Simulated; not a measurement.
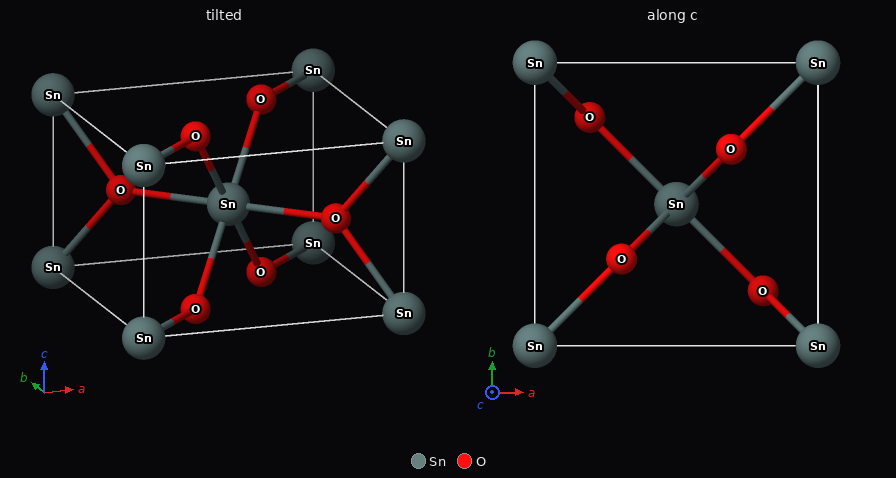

The image is a ball-and-stick drawing of a crystal, viewed slightly off an axis and along the c axis. The frame is the simulation cell; atoms at its boundary are shown with their periodic copies.

The input:
```yaml
crystal:
  lattice:
    - [4.855785199, 0.0, 0.0]
    - [0.0, 4.855785199, 0.0]
    - [0.0, 0.0, 3.1596563778]
  atoms:
    - { symbol: Sn, position: [0.0, 0.0, 0.0] }
    - { symbol: Sn, position: [0.5, 0.5, 0.5] }
    - { symbol: O, position: [0.3062087924, 0.3062087924, 0.0] }
    - { symbol: O, position: [0.1937912076, 0.8062087924, 0.5] }
    - { symbol: O, position: [0.8062087924, 0.1937912076, 0.5] }
    - { symbol: O, position: [0.6937912076, 0.6937912076, 0.0] }
kpoints:
  mp_grid: { grid: [4, 4, 6] }
hamiltonian:
  xc: r2scan
scf:
  occupations: { method: fixed }
dielectric: {}
```

Setup: DFT, r2SCAN, plane waves, PAW; an energy cutoff of 500 eV, k-points on a 4×4×6 grid, no spin polarisation.

What is the electronic character?

A semiconductor at this level, with a gap of 1.58 eV, direct.

What is the electronic dielectric constant?

ε∞ averages 4.2.

The model was built from a structure type filled with these elements by a generator (whether the compound takes this form wasn't checked). The cell was then strained or its atoms displaced on purpose. It was the input of a calculation with the program.

Time and hardware: the run behind this (6 atoms in its input) took 59 s (wall time) on one NVIDIA H100 GPU, with 2 threads of AMD EPYC 7R13 (Zen 3). The host was shared with other jobs. The program was a development build.
